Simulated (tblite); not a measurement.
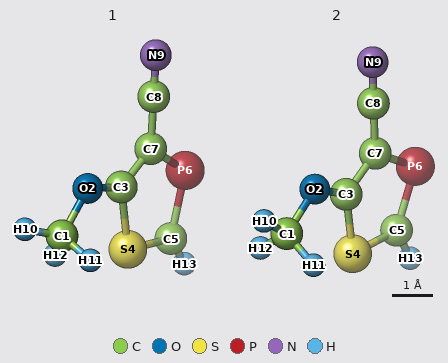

Two geometries of C₅H₄NOPS, drawn at one scale. One is the start of a relaxation, the other its converged end. A ball-and-stick model, seen from a free direction.

These are results of GFN2-xTB geometry optimisation, gas phase in tblite, not measurements. 

Question: Which geometry has the lower energy?

Answer: Structure 2 is the relaxed one. Over 73 geometry steps the energy falls by 174.5 kJ/mol. The atom that moves furthest after the best rigid fit is H12 (0.53 Å). Largest moves by element: H 0.53 Å, C 0.28 Å, N 0.25 Å, P 0.21 Å, O 0.19 Å, S 0.12 Å. Near-neighbour distances that change, for instance: C3–S4 1.878 → 1.733 Å, C5–P6 1.807 → 1.698 Å, O2–C3 1.406 → 1.334 Å, C3–C7 1.342 → 1.377 Å. Among the angles between lasting bonds that change: S4–C5–P6 98.0° → 119.4°, C5–P6–C7 110.6° → 92.7°, S4–C5–H13 131.1° → 115.8°. Groups turn about C1–O2 by about 25°.
